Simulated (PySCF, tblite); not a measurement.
# C₅H₁₅B₂N₃: geometry, infrared bands and NMR shifts

Aim: predict the infrared bands and NMR shifts of C₅H₁₅B₂N₃ (`C=C(C)BN(C)B(N)NC`).

Computed with tblite 0.8.0 and PySCF 2.14.0, with density-fitted response routines of our own, on a single molecule in the gas phase. Atoms count from 0, in the outputs and in this text.

## 1. The starting structure

25 atoms, charge 0, multiplicity 1; geometry from: force field or distance geometry start.

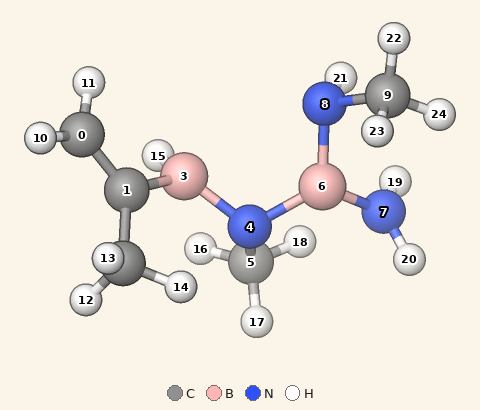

The starting geometry (carbon grey, boron pink, nitrogen blue, hydrogen white), atoms numbered; sticks join atoms by distance.

## 2. Geometry optimisation with GFN2-xTB

The job: settings as JSON, then the geometry in Å.

```
{"job": {"kind": "relax", "xc": "GFN2-xTB", "basis": "xTB"}, "charge": 0, "multiplicity": 1}
C      2.682700    -1.424200     1.476000
C      2.209400    -0.664800     0.474200
C      3.010900     0.421400    -0.147300
B      0.768100    -0.957300    -0.039000
N      0.047000     0.110900    -0.820000
C     -0.320400    -0.410500    -2.157300
B     -1.262400     0.528300    -0.182700
N     -2.397500     0.828500    -1.076500
N     -1.658900     0.005300     1.217900
C     -2.292800     1.134200     1.888200
H      3.661500    -1.304800     1.910100
H      2.021600    -2.197700     1.875700
H      3.570200     0.041400    -1.006100
H      3.659000     0.921500     0.593700
H      2.233800     1.156900    -0.547700
H      0.592100    -2.086300    -0.391600
H      0.120800    -1.409600    -2.322700
H      0.037600     0.321400    -2.903600
H     -1.418700    -0.460800    -2.207700
H     -3.120400     0.114100    -1.180800
H     -2.409000     1.659400    -1.643000
H     -2.452500    -0.660900     1.019200
H     -2.585300     0.902600     2.936700
H     -1.547500     1.927200     1.922000
H     -3.160100     1.528000     1.321300
```

Command:

```sh
$ OMP_NUM_THREADS=1 python probes_run.py task.json out
```

This one command runs all jobs of the session in turn.

What it wrote:

```text
step      E/eV     max force
  0    -803.61091    3.016
  1    -804.00769    2.058
  2    -804.30824    1.325
  3    -804.42714    0.847
  4    -804.51959    0.653
  5    -804.60875    0.818
  6    -804.73123    0.892
  7    -804.82309    0.958
  8    -804.92279    0.826
  9    -805.02090    0.804
 10    -805.10068    0.777
 11    -805.17022    0.503
 12    -805.23065    0.578
 13    -805.29270    0.633
 14    -805.34151    0.726
 15    -805.40170    0.800
 16    -805.45813    0.604
 17    -805.52915    0.966
 18    -805.53024    1.380
 19    -805.57832    0.465
 20    -805.60988    0.358
 21    -805.67274    0.431
 22    -805.70503    0.740
 23    -805.73472    0.637
 24    -805.81264    0.594
 25    -805.85290    0.629
 26    -805.81547    1.650
 27    -805.90865    0.440
 28    -805.93503    0.411
 29    -806.01270    1.364
 30    -806.04763    0.531
 31    -806.10680    0.494
 32    -806.14970    0.516
 33    -806.17607    0.680
 34    -806.20149    0.692
 35    -806.23607    0.643
 36    -806.26916    0.508
 37    -806.31350    0.461
 38    -806.35790    0.562
 39    -806.40624    0.517
 40    -806.44047    0.411
 41    -806.47186    0.418
 42    -806.50181    0.452
 43    -806.52470    0.423
 44    -806.54494    0.430
 45    -806.56458    0.384
 46    -806.58241    0.290
 47    -806.59416    0.280
 48    -806.60442    0.243
 49    -806.61493    0.254
 50    -806.62634    0.275
 51    -806.63718    0.249
 52    -806.64826    0.178
 53    -806.65976    0.349
 54    -806.67117    0.290
 55    -806.68134    0.267
 56    -806.69052    0.242
 57    -806.69950    0.254
 58    -806.70987    0.323
 59    -806.72033    0.315
 60    -806.73057    0.228
 61    -806.74100    0.224
 62    -806.75311    0.273
 63    -806.76552    0.339
 64    -806.77731    0.288
 65    -806.78680    0.279
 66    -806.79741    0.221
 67    -806.80569    0.145
 68    -806.81085    0.140
 69    -806.81403    0.129
 70    -806.81760    0.138
 71    -806.82136    0.144
 72    -806.82601    0.144
 73    -806.83032    0.160
 74    -806.83504    0.180
 75    -806.84070    0.177
 76    -806.84683    0.167
 77    -806.85154    0.145
 78    -806.85470    0.107
 79    -806.85723    0.097
 80    -806.86021    0.117
 81    -806.86362    0.121
 82    -806.86674    0.101
 83    -806.86933    0.102
 84    -806.87188    0.139
 85    -806.87437    0.129
 86    -806.87642    0.131
 87    -806.87780    0.078
 88    -806.87896    0.086
 89    -806.88008    0.088
 90    -806.88115    0.068
 91    -806.88198    0.063
 92    -806.88274    0.055
 93    -806.88356    0.062
 94    -806.88438    0.062
 95    -806.88501    0.046
 96    -806.88551    0.066
 97    -806.88601    0.065
 98    -806.88661    0.069
 99    -806.88723    0.058
100    -806.88776    0.048
101    -806.88827    0.050
102    -806.88877    0.047
103    -806.88922    0.037
104    -806.88965    0.048
105    -806.89007    0.056
106    -806.89045    0.051
107    -806.89076    0.048
108    -806.89102    0.047
109    -806.89130    0.050
110    -806.89162    0.038
111    -806.89193    0.037
112    -806.89221    0.038
113    -806.89251    0.038
114    -806.89289    0.042
115    -806.89332    0.039
116    -806.89371    0.047
117    -806.89405    0.047
118    -806.89442    0.049
119    -806.89493    0.048
120    -806.89560    0.055
121    -806.89630    0.068
122    -806.89702    0.068
123    -806.89788    0.070
124    -806.89900    0.080
125    -806.90018    0.072
126    -806.90099    0.060
127    -806.90132    0.055
128    -806.90168    0.044
129    -806.90198    0.038
130    -806.90249    0.049
131    -806.90284    0.054
132    -806.90328    0.053
133    -806.90375    0.040
134    -806.90446    0.052
135    -806.90516    0.082
136    -806.90580    0.070
137    -806.90628    0.048
138    -806.90668    0.033
139    -806.90694    0.054
140    -806.90711    0.048
141    -806.90721    0.029
142    -806.90726    0.017
143    -806.90729    0.014
144    -806.90732    0.016
145    -806.90736    0.014
146    -806.90740    0.018
147    -806.90747    0.022
148    -806.90755    0.024
149    -806.90769    0.032
150    -806.90786    0.039
151    -806.90806    0.037
152    -806.90822    0.027
153    -806.90835    0.024
154    -806.90846    0.023
155    -806.90856    0.023
156    -806.90866    0.022
157    -806.90876    0.025
158    -806.90891    0.031
159    -806.90909    0.032
160    -806.90927    0.029
161    -806.90942    0.030
162    -806.90956    0.032
163    -806.90969    0.024
164    -806.90980    0.020
165    -806.90986    0.016
166    -806.90990    0.016
167    -806.90994    0.014
168    -806.91002    0.012
169    -806.91006    0.016
170    -806.91011    0.018
171    -806.91016    0.018
172    -806.91021    0.013
173    -806.91025    0.012
174    -806.91028    0.012
175    -806.91031    0.011
176    -806.91034    0.009
```

Along the way: (not every step is listed)

| step | energy from step 0 (eV) | largest force (eV/Å) |
| --- | --- | --- |
| 0 | 0.0000 | 3.0157 |
| 1 | -0.3968 | 2.0580 |
| 2 | -0.6973 | 1.3250 |
| 3 | -0.8162 | 0.8465 |
| 4 | -0.9087 | 0.6529 |
| 5 | -0.9978 | 0.8177 |
| 6 | -1.1203 | 0.8924 |
| 7 | -1.2122 | 0.9580 |
| 8 | -1.3119 | 0.8265 |
| 24 | -2.2017 | 0.5944 |
| 40 | -2.8296 | 0.4113 |
| 56 | -3.0796 | 0.2421 |
| 72 | -3.2151 | 0.1438 |
| 88 | -3.2681 | 0.0859 |
| 104 | -3.2787 | 0.0477 |
| 120 | -3.2847 | 0.0548 |
| 136 | -3.2949 | 0.0695 |
| 152 | -3.2973 | 0.0271 |
| 168 | -3.2991 | 0.0123 |
| 171 | -3.2993 | 0.0177 |
| 172 | -3.2993 | 0.0132 |
| 173 | -3.2993 | 0.0124 |
| 174 | -3.2994 | 0.0124 |
| 175 | -3.2994 | 0.0112 |
| 176 | -3.2994 | 0.0094 |

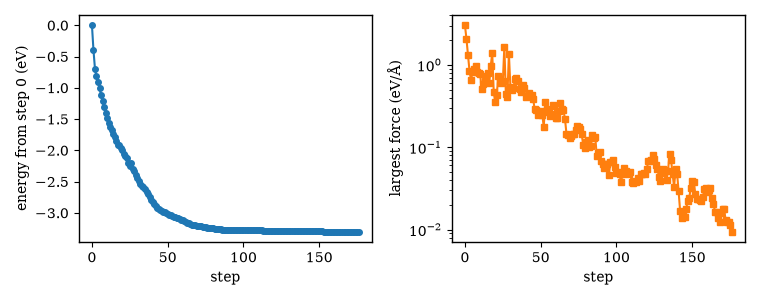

Energy and force, step by step.

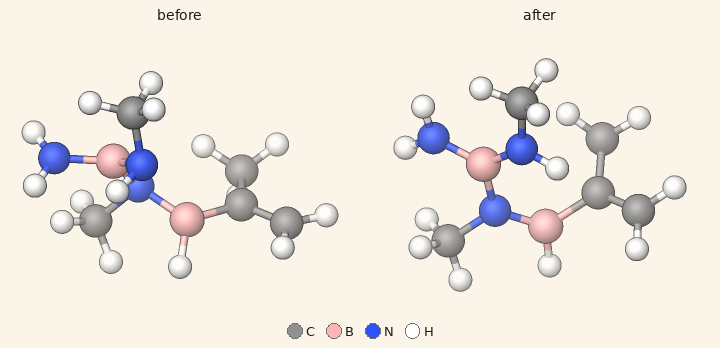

Before and after, at one scale.

Close pairs (by a distance rule), those that changed most:

| bond | before (Å) | after (Å) | change (Å) |
| --- | --- | --- | --- |
| B6–N8 | 1.547 | 1.405 | -0.141 |
| B3–N4 | 1.507 | 1.390 | -0.117 |
| B6–N7 | 1.476 | 1.409 | -0.066 |
| C2–H14 | 1.142 | 1.089 | -0.054 |
| N8–H21 | 1.055 | 1.008 | -0.047 |
| N4–B6 | 1.515 | 1.477 | -0.038 |
| N4–C5 | 1.482 | 1.457 | -0.025 |
| C1–B3 | 1.558 | 1.580 | +0.022 |

The next job starts from the end point, and lists it.

## 3. Vibrational analysis with GFN2-xTB

The job: settings as JSON, then the geometry in Å.

```
{"job": {"kind": "ir", "xc": "GFN2-xTB", "basis": "xTB"}, "charge": 0, "multiplicity": 1}
C      2.000234    -1.391214     1.574368
C      1.748533    -0.627992     0.516575
C      2.229901     0.798894     0.488609
B      1.009292    -1.147327    -0.779604
N     -0.228486    -0.667038    -1.192226
C     -0.767282    -1.095241    -2.476353
B     -1.071067     0.286262    -0.442574
N     -1.945737     1.140137    -1.143911
N     -1.026636     0.272494     0.961941
C     -1.660097     1.160526     1.904208
H      2.530256    -1.026174     2.443482
H      1.679334    -2.419729     1.620389
H      2.960623     0.923024    -0.310627
H      2.695862     1.084683     1.431303
H      1.397731     1.469243     0.279876
H      1.558779    -1.946791    -1.449900
H     -0.242337    -1.982069    -2.827885
H     -0.647094    -0.311605    -3.231615
H     -1.830039    -1.328345    -2.387743
H     -2.551026     1.798701    -0.691081
H     -2.000311     1.179696    -2.143551
H     -0.347143    -0.336080     1.390944
H     -2.012259     0.602519     2.775584
H     -0.972833     1.941418     2.254481
H     -2.519131     1.646153     1.444445
```

What it wrote:

```text
mode    cm-1     km/mol
  1      40.2      0.20
  2      54.1      0.13
  3      64.0      0.32
  4      90.4      0.89
  5     101.2      0.40
  6     141.2      0.43
  7     161.2      1.07
  8     174.2      0.72
  9     190.2      0.45
 10     261.0      2.22
 11     289.1      0.65
 12     309.8     24.44
 13     313.0      1.55
 14     346.3    138.69
 15     383.1      2.56
 16     409.6      2.51
 17     435.5      6.92
 18     471.8      0.45
 19     521.1      7.77
 20     562.9      2.85
 21     605.7    167.27
 22     673.5      1.91
 23     721.1      9.21
 24     765.0     78.31
 25     830.3     18.67
 26     846.7      2.02
 27     895.0     22.57
 28     968.4      1.54
 29    1012.1      7.20
 30    1020.4      2.61
 31    1037.3      6.56
 32    1069.0      4.14
 33    1078.9     32.73
 34    1103.5      2.89
 35    1112.9      4.17
 36    1118.2     62.08
 37    1169.9     43.61
 38    1224.4     52.60
 39    1249.9    136.76
 40    1340.9     74.34
 41    1389.9      2.12
 42    1400.3    215.09
 43    1412.9    112.81
 44    1422.8     38.54
 45    1435.7     64.63
 46    1462.1    232.15
 47    1481.3      4.94
 48    1488.0      4.34
 49    1489.6      4.46
 50    1495.1      6.62
 51    1499.9     33.49
 52    1504.9     29.54
 53    1542.1    164.63
 54    1686.5      4.84
 55    2541.4    200.49
 56    2889.4     72.98
 57    2923.3     59.28
 58    2958.4     59.21
 59    2973.7     49.14
 60    2997.0     38.74
 61    3003.7     44.86
 62    3011.2     42.01
 63    3016.4     44.77
 64    3019.0     18.00
 65    3049.6     78.55
 66    3094.9     60.20
 67    3458.4     17.82
 68    3539.4      1.15
 69    3578.3      0.61
```

Which atoms move in the most intense modes:

| cm⁻¹ | km/mol | atoms |
| --- | --- | --- |
| 346 | 138.7 | H20 39 %, H19 30 %, N7 16 % |
| 606 | 167.3 | H21 70 %, B6 10 %, N8 10 % |
| 1250 | 136.8 | B6 21 %, N4 17 %, C1 14 %, H21 12 % |
| 1400 | 215.1 | N4 18 %, B3 16 %, H16 16 %, H17 11 % |
| 1413 | 112.8 | H24 28 %, H23 17 %, H22 16 %, C9 15 % |
| 1462 | 232.2 | N8 28 %, B6 26 %, H23 12 %, H22 10 % |
| 1542 | 164.6 | H19 36 %, H20 35 %, N7 14 % |
| 2541 | 200.5 | H15 92 % |

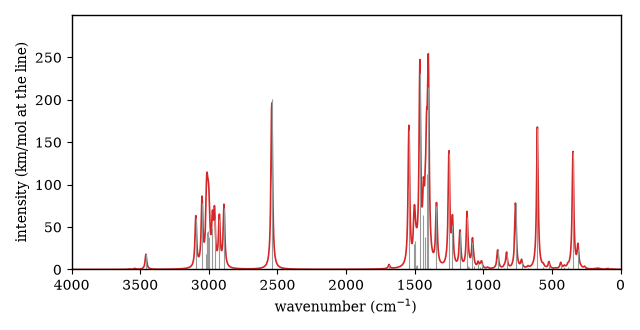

The infrared spectrum from these modes, unscaled. Lines are broadened to a width of 14 cm⁻¹ (Lorentzian).

## 4. Shielding tensors: PBE0/pcSseg-1

Settings changed since step 3:

```diff
@@ -1,2 +1,2 @@
-{"job": {"kind": "ir", "xc": "GFN2-xTB", "basis": "xTB"}, "charge": 0, "multiplicity": 1}
+{"job": {"kind": "nmr", "xc": "PBE0", "basis": "pcSseg-1"}, "charge": 0, "multiplicity": 1}
 C      2.000234    -1.391214     1.574368
```

With the program's defaults for keys left out, this is: GIAO PBE0/pcSseg-1 NMR shielding, non-relativistic, gas phase.

What it wrote:

```text
coarse grid: 20088 points
cycle   1  E = -412.9443928620  dE =  1.126e+00  |g| = 6.009e-01  |ddm| = 4.242e+00
cycle   2  E = -412.9265225025  dE =  1.787e-02  |g| = 6.854e-01  |ddm| = 1.134e+00
cycle   3  E = -413.0344255722  dE = -1.079e-01  |g| = 8.540e-02  |ddm| = 6.454e-01
cycle   4  E = -413.0357585457  dE = -1.333e-03  |g| = 3.887e-02  |ddm| = 8.753e-02
cycle   5  E = -413.0360815171  dE = -3.230e-04  |g| = 1.235e-02  |ddm| = 3.523e-02
cycle   6  E = -413.0361180541  dE = -3.654e-05  |g| = 3.008e-03  |ddm| = 1.292e-02
cycle   7  E = -413.0361201859  dE = -2.132e-06  |g| = 8.274e-04  |ddm| = 3.362e-03
final grid: 192016 points
cycle   8  E = -413.0872088450  dE = -7.493e-05  |g| = 1.169e-02  |ddm| = 4.735e-02
cycle   9  E = -413.0871975551  dE =  1.129e-05  |g| = 1.376e-02  |ddm| = 2.121e-02
cycle  10  E = -413.0872418775  dE = -4.432e-05  |g| = 1.627e-03  |ddm| = 1.144e-02
cycle  11  E = -413.0872424915  dE = -6.139e-07  |g| = 3.884e-04  |ddm| = 1.486e-03
cycle  12  E = -413.0872425247  dE = -3.322e-08  |g| = 1.561e-04  |ddm| = 4.338e-04
cycle  13  E = -413.0872425307  dE = -5.958e-09  |g| = 3.356e-05  |ddm| = 1.690e-04
cycle  14  E = -413.0872425309  dE = -2.444e-10  |g| = 1.017e-05  |ddm| = 3.841e-05
converged SCF energy = -413.0872425309

GIAO shielding tensors (ppm)
atom      isotropic    diamagn.    paramagn.     s11        s22        s33       span
  0 C       64.255     254.043    -189.789    -44.435     84.205    152.995    197.429
  1 C       22.117     264.981    -242.865   -102.362     -2.759    171.471    273.833
  2 C      159.525     249.526     -90.001    140.734    154.121    183.720     42.985
  3 B       57.702     197.971    -140.269     23.517     45.959    103.629     80.111
  4 N      123.169     329.141    -205.972    -16.149    146.213    239.443    255.592
  5 C      143.739     242.767     -99.028    116.797    131.145    183.275     66.478
  6 B       77.670     199.891    -122.220     51.234     79.511    102.265     51.031
  7 N      214.984     319.051    -104.067    179.382    228.095    237.475     58.093
  8 N      198.745     329.017    -130.272    149.791    213.269    233.175     83.384
  9 C      156.975     242.855     -85.881    133.149    152.208    185.567     52.418
 10 H       26.082      31.835      -5.753     22.507     26.009     29.731      7.225
 11 H       26.658      32.843      -6.185     23.183     25.466     31.324      8.141
 12 H       29.686      30.203      -0.517     26.367     27.489     35.202      8.835
 13 H       29.932      31.762      -1.830     27.305     27.931     34.561      7.255
 14 H       29.559      34.348      -4.789     25.128     29.766     33.782      8.654
 15 H       26.159      33.104      -6.945     24.862     25.375     28.239      3.378
 16 H       28.390      28.776      -0.386     24.535     27.323     33.312      8.777
 17 H       28.562      29.508      -0.946     24.614     26.542     34.531      9.917
 18 H       28.681      29.161      -0.480     24.551     27.257     34.235      9.684
 19 H       29.655      33.081      -3.426     22.429     28.577     37.959     15.530
 20 H       29.574      33.058      -3.485     22.630     28.262     37.829     15.198
 21 H       28.241      40.145     -11.905     17.954     27.390     39.378     21.424
 22 H       29.000      28.470       0.530     24.043     26.718     36.240     12.198
 23 H       28.900      29.876      -0.975     23.324     27.542     35.835     12.511
 24 H       29.268      30.373      -1.105     24.475     29.007     34.322      9.847
```

Run time: 1.8 min. Hardware: 1 thread of Arm Neoverse N1, shared host; peak memory 1.2 GiB.

The references, computed at this level on geometries of the same kind, shield at (ppm): ¹H TMS 31.72, ¹³C TMS 186.9, ¹⁵N NH3 267.7, ¹¹B BF3·OEt2 100.1. Their shielding less the atom's gives the shift. The references are single molecules in the gas phase, so shifts against H2O, NH3, PH3, H3PO4 or CFCl3 are not on the usual liquid scales and can be off by tens of ppm. Atoms listed in one row are averaged.

| atoms | environment | σ (ppm) | δ (ppm) | δ scaled to CDCl3 |
| --- | --- | --- | --- | --- |
| C1 | fully substituted alkene carbon | 22.1 | 164.8 | 158.9 |
| C0 | terminal =CH2 carbon | 64.3 | 122.7 | 117.8 |
| C5 | methyl carbon bonded to N | 143.7 | 43.2 | 40.2 |
| C9 | methyl carbon bonded to N | 157.0 | 30.0 | 27.3 |
| C2 | allylic methyl carbon | 159.5 | 27.4 | 24.8 |
| H10 | hydrogen on a terminal =CH2 carbon | 26.08 | 5.63 | 5.42 |
| H15 | hydrogen on a boron bonded to C, N | 26.16 | 5.56 | – |
| H11 | hydrogen on a terminal =CH2 carbon | 26.66 | 5.06 | 4.87 |
| H21 | hydrogen on a nitrogen bonded to C, B | 28.24 | 3.48 | – |
| H16, H17, H18 | hydrogen on a methyl carbon bonded to N | 28.54 | 3.17 | 3.10 |
| H22, H23, H24 | hydrogen on a methyl carbon bonded to N | 29.06 | 2.66 | 2.61 |
| H19, H20 | hydrogen on a nitrogen bonded to B | 29.61 | 2.10 | – |
| H12, H13, H14 | hydrogen on an allylic methyl carbon | 29.73 | 1.99 | 1.98 |
| B3 | boron bonded to C, N, H | 57.7 | 42.4 | – |
| B6 | boron bonded to 3 N | 77.7 | 22.4 | – |
| N4 | nitrogen bonded to C, 2 B | 123.2 | 144.6 | – |
| N8 | nitrogen bonded to C, B, H | 198.7 | 69.0 | – |
| N7 | nitrogen bonded to B, 2 H | 215.0 | 52.7 | – |

The scaled column applies a straight-line fit of computed shieldings to shifts measured in CDCl3 (root-mean-square error 0.16 ppm for H, 1.9 ppm for C).

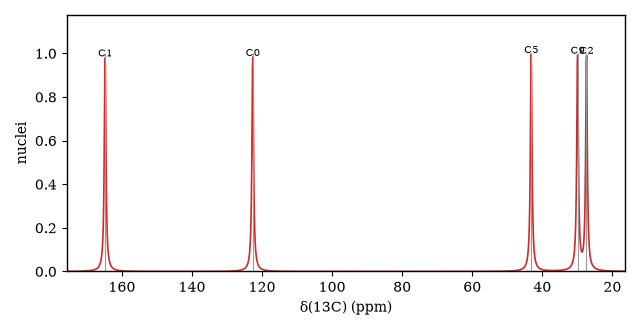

¹³C lines at the computed shifts, without couplings. Lines are broadened to a width of 0.55 ppm (Lorentzian).

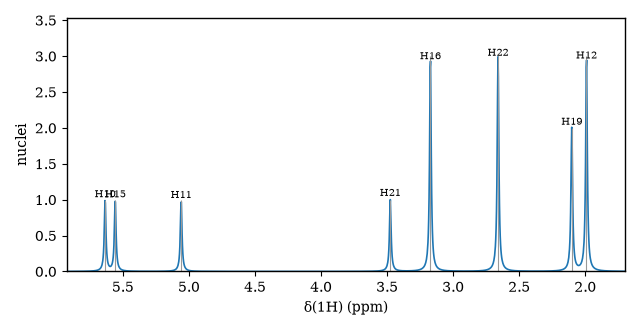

¹H lines at the computed shifts, without couplings. Lines are broadened to a width of 0.01 ppm (Lorentzian).

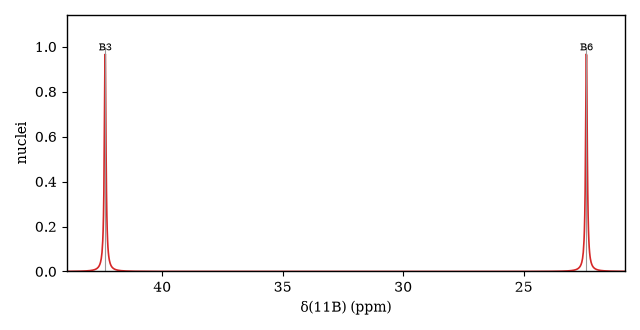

¹¹B lines at the computed shifts, without couplings. Lines are broadened to a width of 0.08 ppm (Lorentzian).

The run also stored atomic charges by several schemes (e):

| atoms | Mulliken | IAO | Hirshfeld | ESP fit |
| --- | --- | --- | --- | --- |
| C0 | -0.12 | -0.34 | -0.12 | -0.64 |
| C1 | -0.57 | -0.09 | -0.05 | 0.28 |
| C2 | -0.18 | -0.41 | -0.12 | -0.46 |
| B3 | 0.39 | 0.10 | 0.13 | -0.02 |
| N4 | -0.66 | -0.29 | -0.16 | 0.03 |
| C5 | -0.09 | -0.29 | -0.06 | -0.42 |
| B6 | 0.60 | 0.33 | 0.19 | 0.29 |
| N7 | -0.50 | -0.60 | -0.27 | -0.85 |
| N8 | -0.56 | -0.43 | -0.19 | -0.47 |
| C9 | -0.09 | -0.29 | -0.06 | -0.05 |

Hirshfeld charges:

C0 -0.12; C1 -0.05; C2 -0.12; B3 0.13; N4 -0.16; C5 -0.06; B6 0.19; N7 -0.27; N8 -0.19; C9 -0.06; H10 0.04; H11 0.04; H12 0.04; H13 0.04; H14 0.04; H15 -0.07; H16 0.05; H17 0.04; H18 0.04; H19 0.12; H20 0.12; H21 0.10; H22 0.04; H23 0.04; H24 0.04

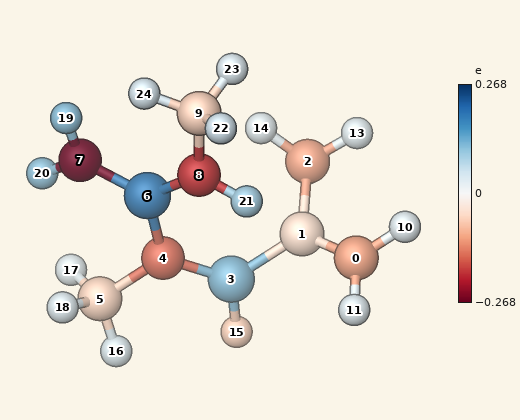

Hirshfeld charges, as colours on the atoms.

Mayer bond orders: C0–C1 1.97, C1–C2 1.05, C1–B3 0.90, B3–N4 1.33, N4–C5 0.96, N4–B6 0.90, B6–N7 1.20, B6–N8 1.18, N8–C9 1.00.

## 5. Results

| quantity | value |
| --- | --- |
| strongest single infrared mode (GFN2-xTB) | 1462 cm⁻¹, 232 km/mol |
| zero-point energy (GFN2-xTB) | 131.4 kcal/mol |
| ¹³C shifts against TMS (PBE0/pcSseg-1) | 164.8, 122.7, 43.2, 30.0, 27.4 ppm |
| ¹H shifts against TMS (PBE0/pcSseg-1, means over atoms taken as alike) | 5.63, 5.56, 5.06, 3.48, 3.17, 2.66, 2.10, 1.99 ppm |
| ¹¹B shifts against BF3·OEt2 (PBE0/pcSseg-1) | 42.4, 22.4 ppm |
| ¹⁵N shifts against NH3 (PBE0/pcSseg-1) | 144.6, 69.0, 52.7 ppm |

What this shows: Relaxing lowered the energy by 3.299 eV in 176 steps; the close pair that moved most is B6–N8, from 1.547 to 1.405 Å. All 69 modes are real, so the xTB geometry is a minimum. The strongest single mode, at 1462 cm⁻¹, is carried by N8, B6, H23, H22. GFN2-xTB is a fitted tight-binding method: band positions and strengths are rough. Its intensities can rank the bands wrongly. At PBE0/pcSseg-1: The widest tensor belongs to C1: span 274 ppm, with a paramagnetic part of -243 ppm.
